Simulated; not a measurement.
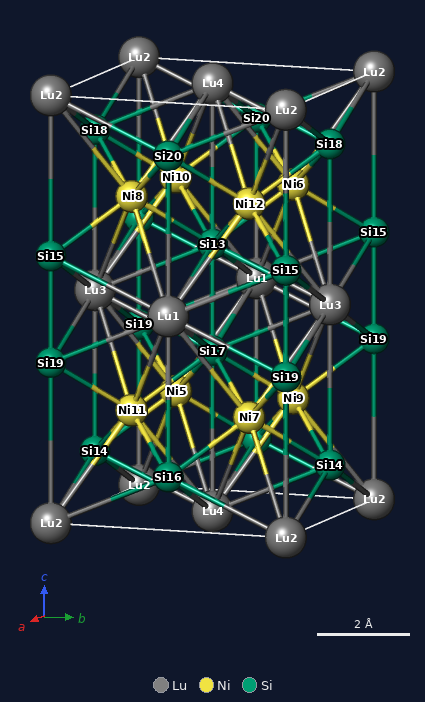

**Figure 1.** The input geometry (ball-and-stick view of the cell of the calculation, seen slightly off an axis; atoms are numbered from 1 in the order of the input). An atom can appear more than once, as a periodic image.

# Single-point calculation, with input and output: LuNi2Si2

System: LuNi2Si2 (I4/mmm, 20 atoms in the cell).
Method: DFT PBEsol, scalar-relativistic, plane waves, PAW, no spin polarisation.

The structure was built on a prototype by a generator; it need not be a known phase. It belongs to a series of runs on one base structure; here: the perfect crystal in a cell of 20 atoms. Figures and captions count atoms from 1; the log counts them from 0 in places.

Input file
```yaml
crystal:
  lattice:
    - [3.8624506047, 3.8624506047, 0.0]
    - [3.8624506047, -3.8624506047, 0.0]
    - [0.0, 0.0, -9.4342338856]
  atoms:
    - { symbol: Lu, position: [0.0, 0.5, 0.5] }
    - { symbol: Lu, position: [0.0, 0.0, 1.0] }
    - { symbol: Lu, position: [0.5, 0.0, 0.5] }
    - { symbol: Lu, position: [0.5, 0.5, 0.0] }
    - { symbol: Ni, position: [0.25, 0.25, 0.25] }
    - { symbol: Ni, position: [0.25, 0.75, 0.75] }
    - { symbol: Ni, position: [0.75, 0.75, 0.25] }
    - { symbol: Ni, position: [0.75, 0.25, 0.75] }
    - { symbol: Ni, position: [0.25, 0.75, 0.25] }
    - { symbol: Ni, position: [0.25, 0.25, 0.75] }
    - { symbol: Ni, position: [0.75, 0.25, 0.25] }
    - { symbol: Ni, position: [0.75, 0.75, 0.75] }
    - { symbol: Si, position: [0.5, 0.5, 0.624706843] }
    - { symbol: Si, position: [0.5, 0.0, 0.124706843] }
    - { symbol: Si, position: [0.0, 0.0, 0.624706843] }
    - { symbol: Si, position: [0.0, 0.5, 0.124706843] }
    - { symbol: Si, position: [0.5, 0.5, 0.375293157] }
    - { symbol: Si, position: [0.5, 0.0, 0.875293157] }
    - { symbol: Si, position: [0.0, 0.0, 0.375293157] }
    - { symbol: Si, position: [0.0, 0.5, 0.875293157] }
basis:
  ecutwfc: 420
  xc_grid: 2
kpoints:
  mp_grid: { grid: [4, 4, 2], shift: [0.5, 0.5, 0.5] }
hamiltonian:
  xc: pbesol
scf:
  occupations: { method: gaussian, width: 0.05 }
output:
  forces: true
  stress: true
  eigenvalues: true
  write_density: true
  write_potential: true
  elf: true
  volumetric_format: npy
```

Launch command:
```bash
dft run input.yaml --threads 8 --pin off --max-ram 14336MiB --backend cpu --events-out ev --progress --plain --runs-dir out
```

The program's output
```
Engine: dft, aarch64-unknown-linux-gnu
Pseudopotentials: kind: paw
Pseudopotential: Lu, paw, valence charge 25, recommended cutoff 420 eV (normal), Lu.paw
Pseudopotential: Ni, paw, valence charge 18, recommended cutoff 420 eV (normal), Ni.paw
Pseudopotential: Si, paw, valence charge 4, recommended cutoff 420 eV (normal), Si.paw
Functional definition: PBEsol
  exchange = pbesol_x
  correlation = pbesol_c
Crystal: 20 atoms, lattice volume = 281.490 Å³
Basis set: ecut = 420 eV, 5483 PW (Γ), exchange–correlation on 80×80×128 points (8 copies of the dense FFT grid, shifted against one another)
Bands: 166, of which v1, the nominal top of the filled ones, is band 138 counted from 1 (137 counted from 0)
Symmetry: 64 space group operations
Space group: I4/mmm (ITA 139), of the structure as read, at distance tolerance 6.6e-5 Å
k-points: 3 of 32
Non-local potential: Lu, projectors of the file, l = 0: 3, l = 1: 2, l = 2: 2, l = 3: 3
Non-local potential: Ni, projectors of the file, l = 0: 3, l = 1: 2, l = 2: 3, l = 3: 1
Non-local potential: Si, projectors of the file, l = 0: 2, l = 1: 2, l = 2: 2
PAW form: soft (Blöchl's): semilocal exchange-correlation on the pseudo side does not see the compensation charge
PAW frozen core: Lu, regenerated for the run's functional, and the local potential with it (the file was generated under x = pbe(κ = 0.804, μ = 0.2195149727645171), c = pbe(β = 0.06672455060314922))
PAW frozen core: Ni, regenerated for the run's functional, and the local potential with it (the file was generated under x = pbe(κ = 0.804, μ = 0.2195149727645171), c = pbe(β = 0.06672455060314922))
PAW frozen core: Si, regenerated for the run's functional, and the local potential with it (the file was generated under x = pbe(κ = 0.804, μ = 0.2195149727645171), c = pbe(β = 0.06672455060314922))
PAW one-centre angular grid: Lu, 590 points (default); XC on 64 Gauss nodes
PAW one-centre angular grid: Ni, 590 points (default); XC on 64 Gauss nodes
PAW one-centre angular grid: Si, 110 points (default); XC on 64 Gauss nodes
Initial density: superposition of atomic densities (neutral atoms: chi_scale 0, normalization atom), corrected by the library's trained network
Initial wavefunctions: pseudopotential atomic-orbital guess
Functional: x = pbesol(κ = 0.804, μ = 0.12345679012345678), c = pbesol(β = 0.046)
SCF iter   1: F=—  HF=-109875.418398 eV  |F-HF|=—  |Δ(HF+E_count)|=         —  Δρ=1.26e-2  dr2=2.55e-1  ethr=1.77e-3  ⟨swp⟩=8.0  Hψ=2409  notcnv=0  defer=11
preconditioner: auto → Resta (q_TF=auto, 2.719 Å⁻¹)  ε∞=11.1  [insulator: Δε(μ)=0.065 eV  Ē_g=9.924 eV  σ=0.050 eV  W_gap=0.64  n_scr=108 (ndim 8)  ℏωp=31.6 eV  f_vac=0.000  D(μ)=13.60/eV (n_scr^D=132)  ε∞_Penn≈11.1]
SCF iter   2: F=—  HF=-109875.364480 eV  |F-HF|=—  |Δ(HF+E_count)|=   5.39e-2  Δρ=3.31e-3  dr2=1.95e-2  ethr=9.25e-5  ⟨swp⟩=2.7  Hψ=1013  notcnv=0  defer=64
SCF iter   3: F=—  HF=-109875.363425 eV  |F-HF|=—  |Δ(HF+E_count)|=   1.06e-3  Δρ=9.22e-4  dr2=1.97e-3  ethr=7.06e-6  ⟨swp⟩=2.0  Hψ=800  notcnv=0  defer=64
SCF iter   4: F=—  HF=-109875.362611 eV  |F-HF|=—  |Δ(HF+E_count)|=   8.13e-4  Δρ=6.78e-4  dr2=1.62e-3  ethr=7.14e-7  ⟨swp⟩=3.0  Hψ=999  notcnv=0  defer=64
SCF iter   5: F=—  HF=-109875.362060 eV  |F-HF|=—  |Δ(HF+E_count)|=   5.51e-4  Δρ=3.32e-4  dr2=2.55e-4  ethr=5.87e-7  ⟨swp⟩=3.0  Hψ=794  notcnv=0  defer=64
SCF iter   6: F=—  HF=-109875.362042 eV  |F-HF|=—  |Δ(HF+E_count)|=   1.78e-5  Δρ=2.72e-4  dr2=1.23e-4  ethr=9.22e-8  ⟨swp⟩=2.0  Hψ=849  notcnv=0  defer=64
SCF iter   7: F=—  HF=-109875.362014 eV  |F-HF|=—  |Δ(HF+E_count)|=   2.83e-5  Δρ=3.40e-5  dr2=2.35e-6  ethr=4.47e-8  ⟨swp⟩=2.0  Hψ=734  notcnv=0  defer=64
SCF iter   8: F=—  HF=-109875.361960 eV  |F-HF|=—  |Δ(HF+E_count)|=   5.35e-5  Δρ=1.19e-5  dr2=2.27e-7  ethr=8.52e-10  ⟨swp⟩=3.0  Hψ=1178  notcnv=0  defer=64
SCF iter   9: F=-109875.361960 eV  HF=-109875.361960 eV  |F-HF|=1.30e-7  |Δ(HF+E_count)|=   3.68e-8  Δρ=7.96e-6  dr2=8.78e-8  ethr=3.62e-11  ⟨swp⟩=20.3  Hψ=5495  notcnv=0
SCF 1 converged in 9 iterations: F = -109875.361960 eV  dr2 = 8.78e-8
  greatest PAW one-centre occupation: 1.001 electrons in one spin orbital (limit 2), on the Ni atom at site 11 (counted from 0), in its partial waves of l = 1
```

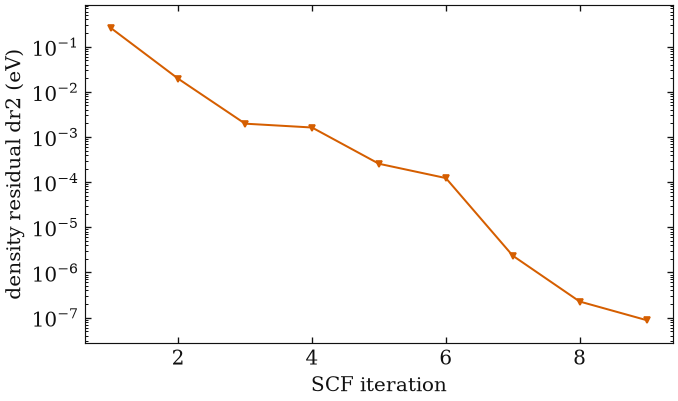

**Figure 2.** Convergence of the self-consistent field: density residual dr2 against the SCF iteration. The residual falls at every step.

```
SCF converged after 9 iterations
Free energy (F): -109875.361960 eV
Harris-Foulkes:  -109875.361960 eV  (|F-HF|=1.30e-7)
Internal energy: -109875.342235 eV  (E = F + TS)
E sigma→0 (E₀):  -109875.352098 eV
Entropy (-TS):   -0.019725 eV (-0.986 meV/atom)
Fermi energy:    15.436376 eV
--- Per-component energies (eV) ---
  E_band       = -2189.653943
  E_kinetic    = 4319.452583
  E_local      = -60824.190278  (includes V_loc(G=0)·N_el)
  E_nonlocal   = 7613.904230
  E_hartree    = 25915.924915
  E_xc         = -2007.882499
  E_vxc        = -2317.014779  (∫ρ·V_xc dr)
  E_paw        = -45773.312460  (= ΣΔE_a)
  E_vpaw       = -2813.727467  (= ΣTr[D̂ρ^β])
  E_aug_tail   = 0.004499  (compensation charges beyond the density's cutoff)
  E_ewald      = -39125.842692
  E_core_change = 6.599467  (= ΣΔE_core)
  E_smearing   = -0.019725  (= −TS)
  E_closure    = 0.000000  (closes the sum)
  Σ components = -109875.361960   (vs F -109875.361960, Δ=0.00e0)
--- Forces (eV/Å), atoms counted from 1 ---
  atom   1  Lu     0.00000000    -0.00000000    -0.00000000
  atom   2  Lu     0.00000000     0.00000000    -0.00000000
  atom   3  Lu     0.00000000     0.00000000     0.00000000
  atom   4  Lu     0.00000000     0.00000000    -0.00000000
  atom   5  Ni     0.00000000    -0.00000000    -0.00000000
  atom   6  Ni    -0.00000000     0.00000000    -0.00000000
  atom   7  Ni    -0.00000000     0.00000000     0.00000000
  atom   8  Ni    -0.00000000     0.00000000     0.00000000
  atom   9  Ni    -0.00000000     0.00000000     0.00000000
  atom  10  Ni     0.00000000    -0.00000000     0.00000000
  atom  11  Ni     0.00000000    -0.00000000    -0.00000000
  atom  12  Ni    -0.00000000    -0.00000000     0.00000000
  atom  13  Si    -0.00000000     0.00000000    -0.02422501
  atom  14  Si     0.00000000     0.00000000    -0.02422501
  atom  15  Si    -0.00000000     0.00000000    -0.02422501
  atom  16  Si    -0.00000000    -0.00000000    -0.02422501
  atom  17  Si     0.00000000     0.00000000     0.02422501
  atom  18  Si    -0.00000000    -0.00000000     0.02422501
  atom  19  Si    -0.00000000     0.00000000     0.02422501
  atom  20  Si     0.00000000     0.00000000     0.02422501
  max |Σ_I F_I| component: 1.43e-17 eV/Å
--- Stress (GPa, compression-positive) ---
       -0.002078       0.000000      -0.000000
        0.000000      -0.002078       0.000000
       -0.000000       0.000000       0.143886
  P = ⅓ Tr σ = 0.0466 GPa (0.466 kbar)
--- Band table (eV) ---
  k-point 0: bands = ["-87.6464", "-87.6464", "-87.6435", "-87.6435", "-87.6435", "-87.6435", "-87.6406", "-87.6406", "-48.2195", "-48.2194", "-48.2157", "-48.2157", "-48.2157", "-48.2157", "-48.2122", "-48.2122", "-48.2088", "-48.2088", "-48.2088", "-48.2088", "-48.2049", "-48.2049", "-48.2048", "-48.2048", "-48.1684", "-48.1684", "-48.1684", "-48.1684", "-48.1651", "-48.1651", "-48.1651", "-48.1651", "-40.1615", "-40.1614", "-40.1577", "-40.1577", "-10.9480", "-10.9480", "-10.9300", "-10.9300",
      "-10.8913", "-10.8845", "-10.8700", "-10.8699", "-10.8663", "-10.8663", "-10.8517", "-10.8517", "4.1913", "5.0007", "6.1838", "6.1838", "6.4368", "8.1268", "8.2856", "8.2856", "9.8658", "9.8658", "10.0057", "10.2373", "10.2373", "10.5294", "10.9388", "10.9570", "10.9659", "10.9741", "10.9794", "10.9931", "10.9952", "11.0027", "11.0051", "11.0051", "11.0066", "11.0083", "11.0088", "11.0088", "11.0102", "11.0116", "11.0116", "11.0120",
      "11.0198", "11.0198", "11.0198", "11.0278", "11.0278", "11.0349", "11.0349", "11.0612", "11.0908", "11.0908", "11.7287", "11.7879", "11.8136", "11.8136", "11.8627", "11.9011", "12.1810", "12.1810", "12.2423", "12.2816", "12.2860", "12.3647", "12.3647", "12.4571", "12.6343", "12.6346", "12.6346", "12.7818", "12.8617", "12.8617", "12.9041", "12.9599", "12.9599", "13.0050", "13.0119", "13.0119", "13.1817", "13.4400", "13.5631", "13.5631",
      "13.6187", "13.6187", "13.8474", "13.9272", "13.9272", "13.9334", "13.9387", "13.9719", "13.9940", "14.1529", "14.1568", "14.2176", "14.2176", "15.0036", "15.0040", "15.0623", "15.1190", "15.1190", "15.2251", "15.2251", "15.4002", "16.1912", "16.9460", "17.3329", "17.8405", "17.9803", "18.4561", "18.4561", "18.9394", "18.9394", "18.9817", "19.1168", "19.5623", "19.6128", "19.6443", "20.2431", "20.2761", "20.2761", "20.6240", "20.7826",
      "20.7826", "20.8383", "20.9095", "20.9398", "20.9398", "21.0030"]
  k-point 1: bands = ["-87.6456", "-87.6456", "-87.6444", "-87.6444", "-87.6427", "-87.6427", "-87.6415", "-87.6415", "-48.2184", "-48.2183", "-48.2168", "-48.2168", "-48.2147", "-48.2147", "-48.2132", "-48.2132", "-48.2077", "-48.2076", "-48.2060", "-48.2060", "-48.1970", "-48.1970", "-48.1932", "-48.1932", "-48.1803", "-48.1803", "-48.1768", "-48.1767", "-48.1674", "-48.1674", "-48.1661", "-48.1661", "-40.1604", "-40.1603", "-40.1588", "-40.1588", "-10.9397", "-10.9395", "-10.9076", "-10.9074",
      "-10.8960", "-10.8960", "-10.8835", "-10.8788", "-10.8732", "-10.8713", "-10.8635", "-10.8635", "4.7771", "5.5016", "5.6559", "6.0940", "6.7829", "7.3459", "8.1577", "8.1683", "9.9326", "10.0939", "10.2315", "10.3527", "10.6341", "10.7769", "10.8030", "10.9370", "10.9622", "10.9662", "10.9706", "10.9715", "10.9833", "10.9917", "10.9921", "10.9928", "10.9949", "10.9954", "11.0083", "11.0093", "11.0093", "11.0116", "11.0118", "11.0143",
      "11.0149", "11.0209", "11.0213", "11.0324", "11.0327", "11.0423", "11.0505", "11.0662", "11.0933", "11.2071", "11.2230", "11.4171", "11.4608", "11.5249", "11.6470", "11.7879", "12.0013", "12.0548", "12.0845", "12.1805", "12.3611", "12.4023", "12.4231", "12.4374", "12.4456", "12.5160", "12.5295", "12.5985", "12.7749", "12.8091", "12.9441", "13.0802", "13.0853", "13.1728", "13.1965", "13.2097", "13.2491", "13.3884", "13.4122", "13.4694",
      "13.5151", "13.5999", "13.6537", "13.6756", "13.7019", "13.7082", "13.7360", "13.7443", "13.9845", "14.1106", "14.4109", "14.4456", "14.7925", "14.9297", "14.9621", "15.2771", "15.3040", "15.4669", "15.5345", "15.6068", "15.9721", "16.3107", "16.4281", "16.9668", "17.9438", "18.1621", "18.4168", "18.6385", "18.7442", "18.8501", "19.0909", "19.3367", "19.3902", "19.4383", "19.6727", "19.8898", "20.0100", "20.1817", "20.2158", "20.3096",
      "20.6219", "20.7836", "21.0652", "21.3469", "21.3652", "21.4016"]
  k-point 2: bands = ["-87.6447", "-87.6447", "-87.6435", "-87.6435", "-87.6435", "-87.6435", "-87.6423", "-87.6423", "-48.2173", "-48.2172", "-48.2158", "-48.2158", "-48.2157", "-48.2157", "-48.2143", "-48.2143", "-48.1959", "-48.1959", "-48.1959", "-48.1959", "-48.1945", "-48.1945", "-48.1941", "-48.1941", "-48.1794", "-48.1794", "-48.1790", "-48.1790", "-48.1778", "-48.1778", "-48.1778", "-48.1778", "-40.1599", "-40.1599", "-40.1593", "-40.1593", "-10.9622", "-10.9622", "-10.9491", "-10.9490",
      "-10.8796", "-10.8769", "-10.8745", "-10.8745", "-10.8571", "-10.8571", "-10.8435", "-10.8435", "5.3065", "5.8895", "5.9693", "5.9693", "6.9542", "7.4025", "7.4025", "7.8185", "9.5960", "9.6448", "9.6448", "10.0885", "10.6266", "10.8185", "10.8185", "10.9406", "10.9613", "10.9698", "10.9740", "10.9740", "10.9753", "10.9797", "10.9818", "10.9818", "11.0050", "11.0050", "11.0114", "11.0122", "11.0122", "11.0126", "11.0156", "11.0205",
      "11.0221", "11.0242", "11.0284", "11.0305", "11.0305", "11.0329", "11.0329", "11.0338", "11.0923", "11.2041", "11.2041", "11.3736", "11.7590", "11.7590", "11.7641", "11.9432", "11.9631", "12.0584", "12.0584", "12.1795", "12.3358", "12.4919", "12.4919", "12.5022", "12.5862", "12.5862", "12.5970", "12.6630", "12.7144", "12.7694", "12.8855", "12.8855", "13.0054", "13.0054", "13.2274", "13.3130", "13.3324", "13.3355", "13.3355", "13.3488",
      "13.3488", "13.3949", "13.4326", "13.4326", "13.4477", "13.4593", "13.4627", "13.5882", "14.0365", "14.1954", "14.1954", "14.7546", "15.0315", "15.0315", "15.2369", "15.2858", "15.4115", "15.8707", "15.8707", "16.7029", "16.7232", "16.7232", "16.8012", "17.0411", "18.3029", "18.3029", "18.3359", "18.4195", "18.6773", "18.7438", "18.7661", "18.7661", "18.7919", "19.7227", "19.7581", "19.7581", "19.9842", "20.0059", "20.3169", "20.3169",
      "20.4470", "20.6143", "20.6143", "20.6282", "21.0760", "21.0760"]
```

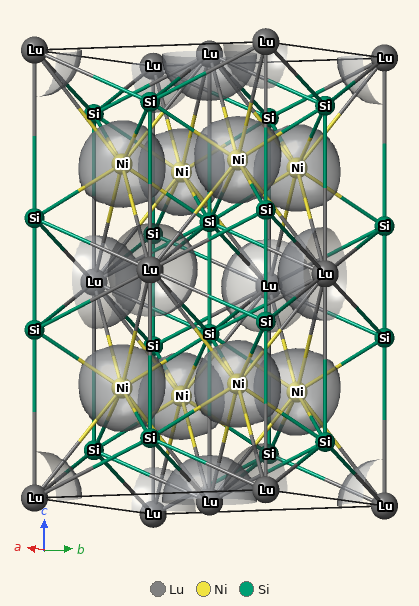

**Figure 3.** Isosurface of the valence electron density at 0.6 e/Å³ (grey), seen at an oblique angle. Sticks mark near contacts. The outline is the calculation cell. At this value the density breaks into separate islands; it holds about 75 % of the electrons treated as valence (semicore included). It is pinched off along the Si–Ni (2.26 Å), Si–Si (2.35 Å), Lu–Si (2.97 Å) and Lu–Ni (3.05 Å) contacts. On the grid the lowest density along these lines, outside the cores, is 0.47 e/Å³ (Si–Ni, 2.26 Å), 0.48 e/Å³ (Si–Si, 2.35 Å), 0.2 e/Å³ (Lu–Si, 2.97 Å) and 0.17 e/Å³ (Lu–Ni, 3.05 Å). Core electrons are frozen (PAW), so the fields are smoothed inside the atomic spheres.

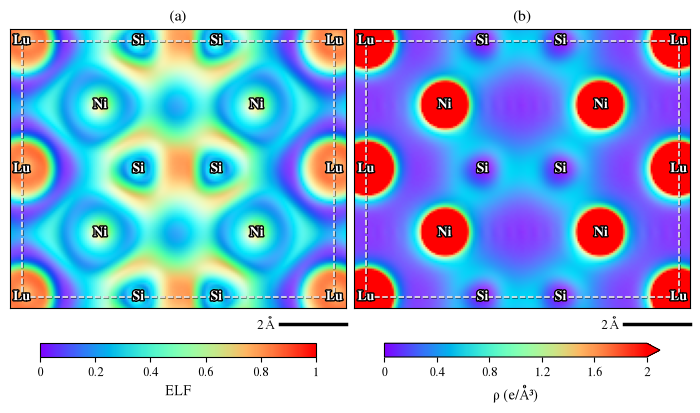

**Figure 4.** (a) electron localisation function; (b) valence charge density (pseudo) on the (11̄0) plane of the calculation cell. Si–Ni (2.26 Å): ρ at the midpoint is about 0.5 e/Å³; the ELF is about 0.45 at the midpoint. Lu–Ni (3.05 Å): the density is about 0.17 e/Å³ at the midpoint; the ELF is about 0.20 at the midpoint; no shared electron pair. Away from the nuclei the density in this plane falls to 0.09 e/Å³ at its lowest. The strong features right at Lu and Ni lie inside the PAW spheres (semicore, d or f shells) and say nothing about bonding.

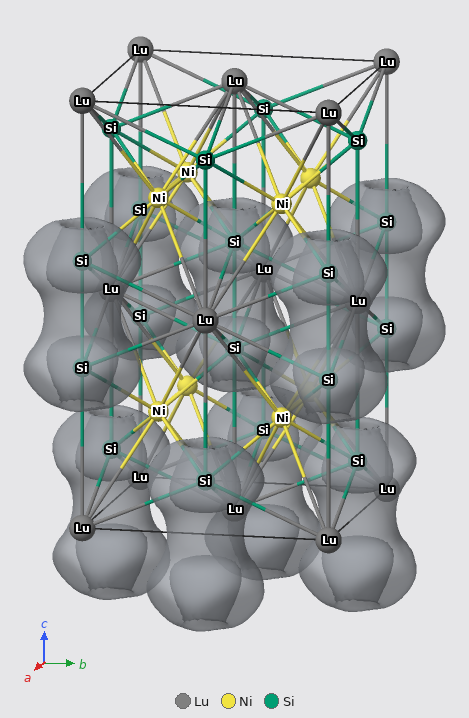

**Figure 5.** Isosurface of the electron localisation function at 0.6 (grey), seen slightly off an axis. Core shells and regions of very low density are left out. Sticks mark near contacts. The outline is the calculation cell. Along the contacts the grid gives the following. Si–Ni (2.26 Å): the ELF is about 0.45 at the midpoint.

Key numbers

```json
{"quantity": "outcome", "value": "converged"}
{"quantity": "space group (tolerance 0.01 Å)", "value": "I4/mmm (139)"}
{"quantity": "electrons treated", "value": "276"}
{"quantity": "free energy", "value": "−109875.3620 eV"}
{"quantity": "Fermi energy", "value": "15.436 eV"}
{"quantity": "gap on the k-point mesh", "value": "none (metallic)"}
{"quantity": "pressure", "value": "0.05 GPa"}
{"quantity": "largest force (length of the vector)", "value": "0.024 eV/Å"}
{"quantity": "hardware", "value": "8 threads of Arm Neoverse V2, 24 GiB of memory available, shared host"}
{"quantity": "wall time", "value": "2.7 s (CPU time 18 s)"}
{"quantity": "peak memory", "value": "0.95 GiB"}
```

The run has no spin polarisation, so a magnetic state may lie lower.
